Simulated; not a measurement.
**SnTe (puckered layers in the stacking of the orthorhombic crystal): band gap by G0W0 on PBE**

How far does one-shot GW move the PBE gap of SnTe (puckered layers in the stacking of the orthorhombic crystal)?

Program: an electronic-structure code. Level of theory: PBE, then G0W0 on it, plane waves, PAW. Results are calculated unless marked as measured.

## Step 1: Starting point

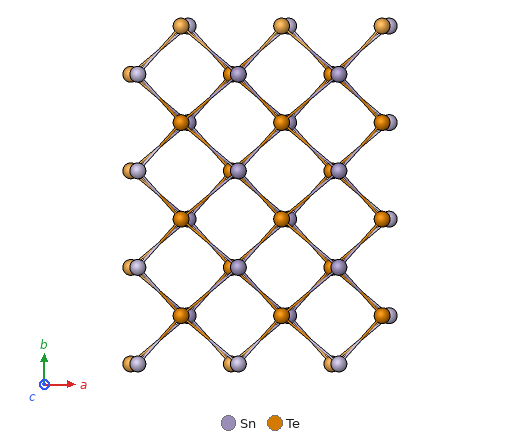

Start, viewed from above; tin purple, tellurium orange. 2×3×1 cells are drawn. Some periodic images of atoms are drawn too.

The cell holds 4 atoms: 2 Sn and 2 Te. Cell: a = 4.550 Å, b = 4.370 Å, c = 33.500 Å, α = 90.0°, β = 90.0°, γ = 90.0°. Vacuum lies along c.

The start is a generated structure, not a measured one. At the settings of the band run the largest force is still 0.07 eV/Å. Spin-orbit coupling is left out unless a step names it. The Coulomb interaction is cut off across the vacuum.

## Step 2: Relaxing the structure

The structure is relaxed first.

This step: DFT, PBE-D3(BJ), plane waves, PAW; PAW set soft_1.

File input.yaml:

```yaml
crystal:
  lattice:
    - [4.55, 0.0, 0.0]
    - [0.0, 4.37, 0.0]
    - [0.0, 0.0, 33.5]
  atoms:
    - { symbol: Sn, position: [0.09, 0.25, 0.4529134328] }
    - { symbol: Sn, position: [0.59, 0.75, 0.5470865672] }
    - { symbol: Te, position: [0.52, 0.75, 0.4621880597] }
    - { symbol: Te, position: [0.02, 0.25, 0.5378119403] }
  periodic: [true, true, false]
kpoints:
  mp_grid: { grid: [6, 6, 1] }
hamiltonian:
  xc: pbe
  dispersion: d3bj
  pseudopotentials: { kind: paw, paw: { folder: soft_1 } }
scf:
  occupations: { method: fermi_dirac, width: 0.02 }
relax:
  f_tol: 0.01
  max_steps: 100
  cell: {}
```

Command:

```sh
dft run input.yaml --threads 3 --pin off --max-ram 92160MiB --backend cuda --events-out ev --progress --plain --runs-dir out --devices 1 --max-vram 13GiB
```

Numbers of over 12 decimals in the logs are rounded to 6 here.

What it wrote:

```text
GPUs: using 1 of 1 available (devices: 1).
Engine: dft, x86_64-unknown-linux-gnu
Pseudopotentials: kind: paw
Pseudopotential: Sn, paw, valence charge 14, recommended cutoff 420 eV (normal), soft_1/Sn.paw
Pseudopotential: Te, paw, valence charge 16, recommended cutoff 420 eV (normal), soft_1/Te.paw
Functional definition: PBE
  parameter kappa = 0.804
  parameter beta = 0.066725
  exchange = pbe_x(kappa = kappa, mu = beta*pi^2/3)
  correlation = pbe_c(beta = beta)
device memory: the entry about to start is reckoned to put 4.7 GiB on a device that reports 26.8 GiB free (of which the cap on the GPU budget leaves the run 13.0 GiB)
GPU FFT provider: cuFFT
GPU libraries: cuBLAS 13.8.2, cuFFT 12.4.0, cuSOLVER 12.3.4
Crystal: 4 atoms, lattice volume = 666.097 Å³
Basis set: ecut = 420 eV, 13107 PW (Γ), exchange–correlation on 64×60×450 points (8 copies of the dense FFT grid, shifted against one another)
Bands: 36, of which v1, the nominal top of the filled ones, is band 30 counted from 1 (29 counted from 0)
Symmetry: 4 space group operations
Space group: Pmn21 (ITA 31), of the structure as read, at distance tolerance 8.7e-5 Å
k-points: 16 of 36 (time reversal used)
Non-local potential: Sn, projectors of the file, l = 0: 2, l = 1: 2, l = 2: 2, l = 3: 1
Non-local potential: Te, projectors of the file, l = 0: 2, l = 1: 2, l = 2: 2, l = 3: 1
PAW form: soft (Blöchl's): semilocal exchange-correlation on the pseudo side does not see the compensation charge
PAW one-centre angular grid: Sn, 590 points (default); XC on 64 Gauss nodes
PAW one-centre angular grid: Te, 590 points (default); XC on 64 Gauss nodes
Initial density: superposition of atomic densities (neutral atoms: chi_scale 0, normalization atom)
Initial wavefunctions: pseudopotential atomic-orbital guess
GPU buffer pool allocated for 216000 grid points (all kernels)
GPU transforms: local potential and band sums: pruned to the plane-wave sphere, on 32×30×225
Functional: x = pbe(κ = 0.804, μ = 0.219515), c = pbe(β = 0.066725)
iter 1 solved again at ethr=1.25e-3 eV; its pass at ethr=3.10e-3 eV (dr2=7.50e-1 eV) is discarded
SCF iter   1: F=—  HF=-26010.576184 eV  |F-HF|=—  |Δ(HF+E_count)|=         —  Δρ=7.60e-3  dr2=7.70e-1  ethr=1.25e-3  ⟨swp⟩=1.9  Hψ=4942  notcnv=0
preconditioner: auto → Resta (q_TF=auto, 1.827 Å⁻¹)  ε∞=1.7  [insulator: Δε(μ)=1.066 eV  Ē_g=7.963 eV  σ=0.020 eV  W_gap=1.00  n_scr=70 (ndim 8)  ℏωp=6.4 eV  f_vac=0.768  D(μ)=0.00/eV (n_scr^D=0)  ε∞_Penn≈1.7  vacuum switching on, ρ_ref=4.6e-3 e/Å³]
SCF iter   2: F=—  HF=-26010.420853 eV  |F-HF|=—  |Δ(HF+E_count)|=   1.55e-1  Δρ=3.82e-3  dr2=9.82e-2  ethr=1.25e-3  ⟨swp⟩=4.1  Hψ=1020  notcnv=0
SCF iter   3: F=—  HF=-26010.414816 eV  |F-HF|=—  |Δ(HF+E_count)|=   6.04e-3  Δρ=1.72e-3  dr2=2.52e-2  ethr=1.64e-4  ⟨swp⟩=4.6  Hψ=1369  notcnv=0  defer=19
SCF iter   4: F=—  HF=-26010.415076 eV  |F-HF|=—  |Δ(HF+E_count)|=   2.60e-4  Δρ=4.46e-4  dr2=2.98e-3  ethr=4.21e-5  ⟨swp⟩=5.1  Hψ=1267  notcnv=0  defer=20
SCF iter   5: F=—  HF=-26010.414593 eV  |F-HF|=—  |Δ(HF+E_count)|=   4.83e-4  Δρ=1.46e-4  dr2=1.08e-4  ethr=4.97e-6  ⟨swp⟩=3.3  Hψ=1154  notcnv=0  defer=22
SCF iter   6: F=—  HF=-26010.414512 eV  |F-HF|=—  |Δ(HF+E_count)|=   8.11e-5  Δρ=3.76e-5  dr2=9.91e-6  ethr=1.81e-7  ⟨swp⟩=3.0  Hψ=1167  notcnv=0  defer=23
SCF iter   7: F=—  HF=-26010.414818 eV  |F-HF|=—  |Δ(HF+E_count)|=   3.07e-4  Δρ=1.06e-5  dr2=6.15e-7  ethr=1.65e-8  ⟨swp⟩=2.9  Hψ=1153  notcnv=0  defer=23
SCF iter   8: F=-26010.414819 eV  HF=-26010.414819 eV  |F-HF|=2.78e-8  |Δ(HF+E_count)|=   6.54e-7  Δρ=2.75e-6  dr2=5.97e-8  ethr=1.67e-10  ⟨swp⟩=8.1  Hψ=2801  notcnv=0
SCF 1 converged in 8 iterations: F = -26010.414819 eV  dr2 = 5.97e-8
  greatest PAW one-centre occupation: 0.998 electrons in one spin orbital (limit 2), on the Te atom at site 2 (counted from 0), in its partial waves of l = 2
relax step   1: F+E_penalty+E_count = -26010.41481897 eV  Δ(F+E_penalty+E_count) = +0.000e0 eV  max|allowed force component| = 3.555e-1 eV/Å  Δτ_max = 0.0000 Å  P = +2.713 N/m  Ω = 666.097 Å³  fix = [c, alpha, beta]  reactions: c +0.000 N/m  (8 SCF iters, dr2 threshold 1.00e-7 eV, accepted)
[...]
relax step   2: F+E_penalty+E_count = -26010.55342310 eV  Δ(F+E_penalty+E_count) = -1.386e-1 eV  max|allowed force component| = 3.781e-1 eV/Å  Δτ_max = 0.1337 Å  P = +0.303 N/m  Ω = 701.552 Å³  energy of the carried Pulay correction = -7.358e-4 eV  fix = [c, alpha, beta]  reactions: c +0.000 N/m  (7 SCF iters, dr2 threshold 4.00e-7 eV, accepted)
[...]
relax step   3: F+E_penalty+E_count = -26010.62775352 eV  Δ(F+E_penalty+E_count) = -7.433e-2 eV  max|allowed force component| = 1.516e-1 eV/Å  Δτ_max = 0.1918 Å  P = -0.203 N/m  Ω = 712.892 Å³  energy of the carried Pulay correction = -9.582e-4 eV  fix = [c, alpha, beta]  reactions: c +0.000 N/m  (7 SCF iters, dr2 threshold 4.00e-7 eV, accepted)
[...]
relax step   4: F+E_penalty+E_count = -26010.63206532 eV  Δ(F+E_penalty+E_count) = -4.312e-3 eV  max|allowed force component| = 7.262e-2 eV/Å  Δτ_max = 0.0577 Å  P = +0.113 N/m  Ω = 711.002 Å³  energy of the carried Pulay correction = -9.215e-4 eV  fix = [c, alpha, beta]  reactions: c +0.000 N/m  (5 SCF iters, dr2 threshold 4.00e-7 eV, accepted)
[...]
relax step   5: F+E_penalty+E_count = -26010.63340401 eV  Δ(F+E_penalty+E_count) = -1.339e-3 eV  max|allowed force component| = 5.864e-3 eV/Å  Δτ_max = 0.0244 Å  P = +0.047 N/m  Ω = 711.540 Å³  energy of the carried Pulay correction = -9.320e-4 eV  fix = [c, alpha, beta]  reactions: c +0.000 N/m  (5 SCF iters, dr2 threshold 3.30e-7 eV, accepted)
[...]
relax step   6: F+E_penalty+E_count = -26010.63370985 eV  Δ(F+E_penalty+E_count) = -3.058e-4 eV  max|allowed force component| = 3.017e-3 eV/Å  Δτ_max = 0.0074 Å  P = +0.034 N/m  Ω = 711.200 Å³  energy of the carried Pulay correction = -9.253e-4 eV  fix = [c, alpha, beta]  reactions: c +0.000 N/m  (6 SCF iters, dr2 threshold 1.34e-8 eV, accepted)
[...]
relax step   7: F+E_penalty+E_count = -26010.63454450 eV  Δ(F+E_penalty+E_count) = -8.346e-4 eV  max|allowed force component| = 3.083e-3 eV/Å  Δτ_max = 0.0000 Å  P = +0.031 N/m  Ω = 711.200 Å³  fix = [c, alpha, beta]  reactions: c +0.000 N/m  stress off target by 3.22e-2 N/m on what of the cell is left free  SCF on the basis re-selected at this cell (its energy is not comparable with the rows above)  (7 SCF iters)
basis re-selected at this cell: Δ(F+E_penalty+E_count) = -8.346e-4 eV, ΔP = -0.002 N/m vs the last step (what re-selecting the basis moved, of the pressure what is left beyond the Pulay correction that the steps carried, after the strain that the cell walked since its last selection, with what the two solves' SCF thresholds leave and, on support functions, any second-order correction that the steps lacked; it is no measure of the basis error at this ecutwfc). The dense FFT grid was sized anew with the basis: this SCF ran on 32×32×225 points, the steps before it on 32×30×225, so part of this shift can come from that change (see relax.cell in the input reference). [rest of the remark cut]
SCF converged after 7 iterations
Free energy (F): -26010.634545 eV
Harris-Foulkes:  -26010.634544 eV  (|F-HF|=2.05e-9)
Internal energy: -26010.634545 eV  (E = F + TS)
E sigma→0 (E₀):  -26010.634545 eV
Fermi energy:    -3.786396 eV
--- Per-component energies (eV) ---
  E_band       = -1508.721723
  E_kinetic    = 674.442605
  E_local      = -106762.900325  (includes V_loc(G=0)·N_el)
  E_nonlocal   = 422.168262
  E_hartree    = 52977.439157
  E_xc         = -494.333159
  E_vxc        = -360.708195  (∫ρ·V_xc dr)
  E_paw        = -18079.536960  (= ΣΔE_a)
  E_vpaw       = -1436.603251  (= ΣTr[D̂ρ^β])
  E_aug_tail   = 0.000765  (compensation charges beyond the density's cutoff)
  E_ewald      = 45253.134595
  E_disp       = -1.049482  (pairwise vdW)
  E_smearing   = -0.000000  (= −TS)
  E_closure    = 0.000000  (closes the sum)
  Σ components = -26010.634545   (vs F -26010.634545, Δ=0.00e0)
--- Forces (eV/Å), atoms counted from 1 ---
  atom   1  Sn     0.00308313    -0.00000000     0.00245569
  atom   2  Sn     0.00308313    -0.00000000    -0.00245569
  atom   3  Te    -0.00308314     0.00000000    -0.00160237
  atom   4  Te    -0.00308314     0.00000000     0.00160237
  max |Σ_I F_I| component: 1.80e-8 eV/Å
--- 2D stress c σ (N/m, compression-positive) ---
        0.030193      -0.000000       0.000000
       -0.000000       0.032218       0.000000
        0.000000       0.000000       0.000000
  P = ½ c Tr σ = 0.0312 N/m
--- Band table (eV; the first three rows and the last of 16) ---
  k-point 0: bands = [... 26 lower, -7.0466, -5.9654, -5.9441, -5.1056, -2.8569, -1.5420 (-1.5420°), -0.9968 (-0.9968°), -0.6924 (-0.6924°), ... 2 higher]
  k-point 1: bands = [... 26 lower, -6.7310, -5.8947, -5.4051, -5.1787, -2.8843, -1.7486 (-1.7486°), -1.5305 (-1.5305°), -1.1920 (-1.1920°), ... 2 higher]
  k-point 2: bands = [... 26 lower, -6.2535, -5.6155, -5.3526, -4.6085, -3.0633, -2.7680, -2.7235, -1.9929, ... 2 higher]
  k-point 15: bands = [... 26 lower, -7.4483, -7.4483, -5.9920, -5.9920, -1.5903, -1.5903, -0.4089, -0.4089, ... 2 higher]
  ° read free of the cell's end (the report's vacuum.weakly_bound_levels)
--- Relaxed structure (6 steps of the walk, 6 accepted, 1 SCFs on fresh bases) ---
  F+E_penalty+E_count = -26010.63454450 eV   max|allowed force component| = 3.083e-3 eV/Å   (the final SCF, on the basis selected at the relaxed cell)
  cell:  # Å, volume = 711.2002 Å³
    - [4.671245, 0.0, 0.0]
    - [0.0, 4.544796, 0.0]
    - [0.0, 0.0, 33.5]
  atoms:
    - { symbol: Sn, position: [0.081130, 0.250000, 0.459188] }
    - { symbol: Sn, position: [0.581130, 0.750000, 0.540812] }
    - { symbol: Te, position: [0.528870, 0.750000, 0.453666] }
    - { symbol: Te, position: [0.028870, 0.250000, 0.546334] }
```

Wall time 15 s (1 × NVIDIA H100 80GB HBM3 (shared by 6 runs) with 3 threads of AMD EPYC 7R13 (Zen 3), shared host); peak memory 1.1 GiB.

The steps of the relaxation:

```tsv
step	energy less that of the first step (eV)	largest force component (eV/Å)	volume (Å³)
1	0.0000	0.3555	666.10
2	-0.1386	0.3781	701.55
3	-0.2129	0.1516	712.89
4	-0.2172	0.0726	711.00
5	-0.2186	0.0059	711.54
6	-0.2189	0.0030	711.20
7*	-0.2197	0.0031	711.20
```

Relaxation steps marked * repeat the geometry before them on a plane-wave basis chosen anew for their cell, so energy and pressure can jump there.

Forces are held to the 4 operations that the run works with; a distortion that breaks them can't arise in this run.

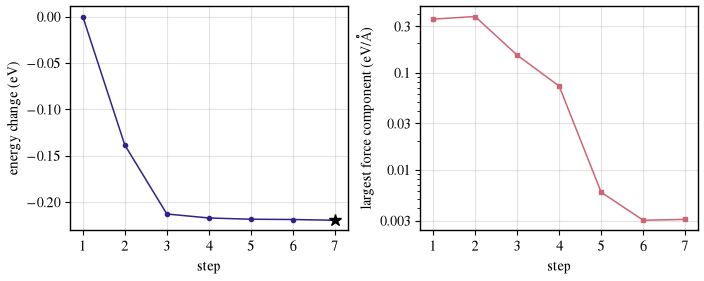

Energy and largest force along the relaxation. Stars mark steps on a basis chosen anew.

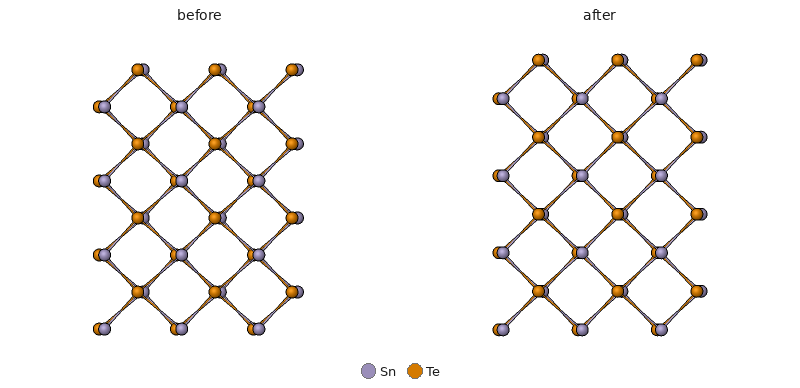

The structure before and after the relaxation, drawn at the same scale.

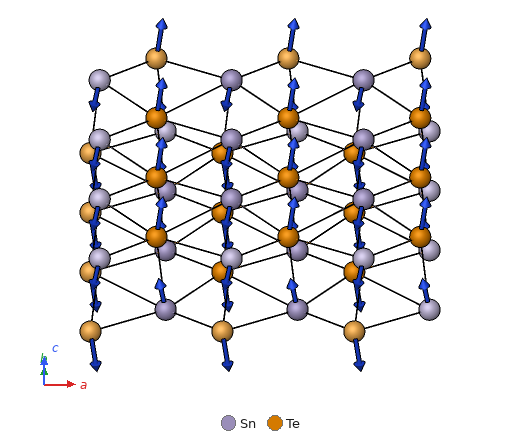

Displacements in the relaxation, exaggerated, measured against the changing cell; the longest in the cell stands for 0.29 Å. 2×3×1 cells are drawn. Some periodic images of atoms are drawn too.

```tsv
cell as run	before	after	change
a (Å)	4.550	4.671	+2.7 %
b (Å)	4.370	4.545	+4.0 %
```

The atoms that moved most (Å, along periodic axes as changes of fractional coordinates times the final cell, across vacuum about the mean position):

```tsv
atom	dx	dy	dz	length
Te3	0.041	0.000	-0.286	0.288
Te4	0.041	0.000	0.286	0.288
Sn1	-0.041	0.000	0.210	0.214
Sn2	-0.041	0.000	-0.210	0.214
```

The relaxed structure:

```xyz
4
Lattice="4.6712 0.0000 0.0000 0.0000 4.5448 0.0000 0.0000 0.0000 33.5000" Properties=species:S:1:pos:R:3
Sn    0.3790    1.1362   15.3828
Sn    2.7146    3.4086   18.1172
Te    2.4705    3.4086   15.1978
Te    0.1349    1.1362   18.3022
```

The program's warnings for this run: band table not solved further.

## Step 3: Bands along the symmetry lines

Levels along a band path and on the mesh show where this functional puts the band edges.

This step: DFT, PBE, plane waves, PAW; PAW set soft_1.

The cell differs from the one that the last finished run ended in (c 33.500 → 29.400 Å).

File input.yaml:

```yaml
crystal:
  lattice:
    - [4.6712448438, 0.0, 0.0]
    - [0.0, 4.5447962522, 0.0]
    - [0.0, 0.0, 29.4]
  atoms:
    - { symbol: Sn, position: [0.0811303308, 0.25, 0.4534961932] }
    - { symbol: Sn, position: [0.5811303308, 0.75, 0.5465038068] }
    - { symbol: Te, position: [0.5288696692, 0.75, 0.447203926] }
    - { symbol: Te, position: [0.0288696692, 0.25, 0.552796074] }
  periodic: [true, true, false]
kpoints:
  mp_grid: { grid: [4, 4, 1] }
  band_path:
    path: [[0, 0, 0], [0.5, 0, 0], [0.5, 0.5, 0], [0, 0.5, 0], [0, 0, 0]]
    npoints: 10
hamiltonian:
  xc: pbe
  pseudopotentials: { kind: paw, paw: { folder: soft_1 } }
scf:
  occupations: { method: fermi_dirac, width: 0.02 }
  n_extra_bands: 5
output:
  eigenvalues: true
  forces: true
  stress: true
  write_density: true
  write_potential: true
  elf: true
  volumetric_format: npy
```

What it wrote:

```text
[...]
GPUs: using 1 of 1 available (devices: 1).
[...]
GPU FFT provider: cuFFT
GPU libraries: cuBLAS 13.8.2, cuFFT 12.4.0, cuSOLVER 12.3.4
Crystal: 4 atoms, lattice volume = 624.158 Å³
Basis set: ecut = 420 eV, 12183 PW (Γ), exchange–correlation on 64×64×400 points (8 copies of the dense FFT grid, shifted against one another)
Bands: 35, of which v1, the nominal top of the filled ones, is band 30 counted from 1 (29 counted from 0)
Symmetry: 4 space group operations
[...]
k-points: 9 of 16 (time reversal used)
[...]
GPU buffer pool allocated for 204800 grid points (all kernels)
[...]
SCF iter   8: F=-26009.612452 eV  HF=-26009.612452 eV  |F-HF|=3.50e-8  |Δ(HF+E_count)|=   1.54e-8  Δρ=2.19e-6  dr2=6.26e-8  ethr=1.67e-10  ⟨swp⟩=24.9  Hψ=3481  notcnv=0
SCF 1 converged in 8 iterations: F = -26009.612452 eV  dr2 = 6.26e-8
[...]
NSCF: frozen V_eff on 41 k-points
SCF converged after 8 iterations
Free energy (F): -26009.612452 eV
[...]
Internal energy: -26009.612452 eV  (E = F + TS)
E sigma→0 (E₀):  -26009.612452 eV
Fermi energy:    -3.836990 eV
[...]
--- Forces (eV/Å), atoms counted from 1 ---
  atom   1  Sn     0.00727760    -0.00000000     0.07115266
  atom   2  Sn     0.00727760    -0.00000000    -0.07115266
  atom   3  Te    -0.00728102     0.00000000     0.02504349
  atom   4  Te    -0.00728102     0.00000000    -0.02504349
  max |Σ_I F_I| component: 6.83e-6 eV/Å
--- 2D stress c σ (N/m, compression-positive) ---
       -0.256336      -0.000000       0.000000
       -0.000000      -0.100150      -0.000000
        0.000000       0.000000       0.000000
  P = ½ c Tr σ = -0.1782 N/m
--- Band table (eV; the first three rows and the last of 9) ---
  k-point 0: bands = [... 26 lower, -7.0386, -5.9635, -5.9399, -5.1023, -2.8502, -1.5321 (-1.5321°), -0.9848 (-0.9848°), -0.6819, ... 1 higher]
  k-point 1: bands = [... 26 lower, -6.4543, -5.7469, -5.2800, -4.9969, -2.8429, -2.4214, -2.1943, -1.4360, ... 1 higher]
  k-point 2: bands = [... 26 lower, -5.7901, -5.7901, -4.7580, -4.7580, -3.0855, -3.0855, -2.9465, -2.9465, ... 1 higher]
  k-point 8: bands = [... 26 lower, -7.4439, -7.4439, -5.9875, -5.9875, -1.5827, -1.5827, -0.4034, -0.4034, ... 1 higher]
  ° read free of the cell's end (the report's vacuum.weakly_bound_levels)
```

The job ended after 13 s (1 × NVIDIA H100 80GB HBM3 (shared by 6 runs) with 3 threads; peak memory 1.2 GiB; 7.7 s of CPU time).

Numbers from this step:

| Property | Result |
| --- | --- |
| filled bands | 30 |
| gap | 0.8477 eV |
| valence top at | k = (0.400, 0.000, 0.000) |
| conduction bottom at | k = (0.000, 0.400, 0.000) |
| least direct gap | 0.8536 eV |
| cell height | 29.40 Å |
| thickness between outer atoms | 3.104 Å |
| ionisation potential (top face) | 4.207 eV |
| electron affinity (top face) | 3.359 eV |

Over mesh and path the gap is 0.848 eV, from k = (0.400, 0.000, 0.000) to k = (0.000, 0.400, 0.000). The least direct gap found is 0.854 eV, at k = (0.400, 0.000, 0.000). On the 4×4×1 mesh alone the same run gives 1.507 eV, so that mesh misses an edge of PBE: 1.507 − 0.848 = +0.659 eV.

The electronic bands at the labelled points (eV, zero at the top of the highest nominally filled band):

```tsv
point	band 27	band 28	band 29	band 30	band 31	band 32	band 33	band 34
Γ	-2.83	-1.76	-1.73	-0.90	1.36	2.67	3.22	3.52
X	-1.51	-1.51	-0.39	-0.39	1.19	1.19	1.39	1.39
S	-3.24	-3.24	-1.78	-1.78	2.62	2.62	3.80	3.80
Y	-1.58	-1.58	-0.55	-0.55	1.12	1.12	1.26	1.26
Γ	-2.83	-1.76	-1.73	-0.90	1.36	2.67	3.22	3.52
```

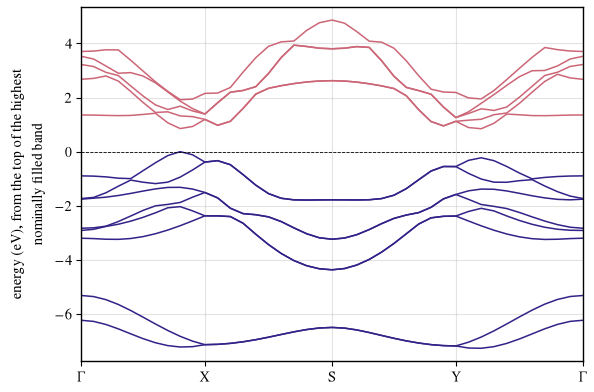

Electronic bands along the path; lines of filled and empty bands in two colours.

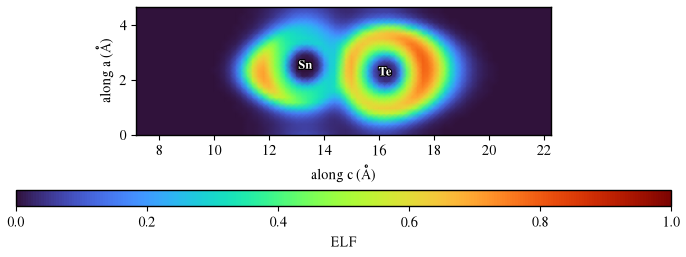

ELF in the ca plane at fractional y = 0.250, with atoms of Sn and Te within 0.2 Å of it. It is the smooth field of the valence electrons, not physical close to the nuclei. The map starts off the cell's origin, so that atoms lie inside it. The far vacuum is left out of the map.

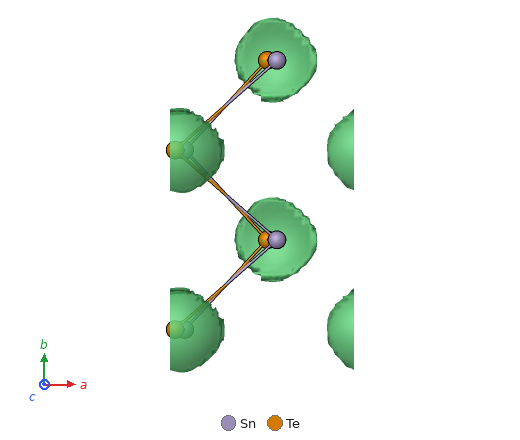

Surface of ELF = 0.71. 1×2×1 cells are drawn.

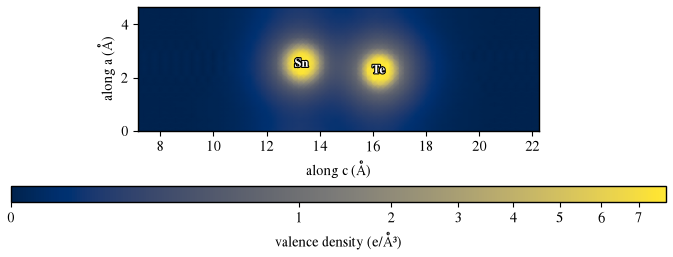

Valence density in the ca plane at fractional y = 0.250, with atoms of Sn and Te within 0.2 Å of it. It is the smooth field of the valence electrons, not physical close to the nuclei. The map starts off the cell's origin, so that atoms lie inside it. The colour scale is stretched toward low values. The far vacuum is left out of the map.

[end of part 1 of 2]

[Paths, hosts, dates, memory and timing lines, banners, echoed tables and standing remarks are left out of the program output.]

[Logs are printed without paths, hosts, clocks, repeated set-up lines and the standing remarks that a program may print on its own settings, such as how far it seeks lower states.]

[Runs of the session that timed out or met a known fault of the program may be left out.]

[Cells called generated may have been cut or substituted from an entry of the Crystallography Open Database or the Materials Project.]

[Hosts, paths, dates, database ids (printed as entryN), source tags and the programs' standing remarks are cut or masked in the printed files.]
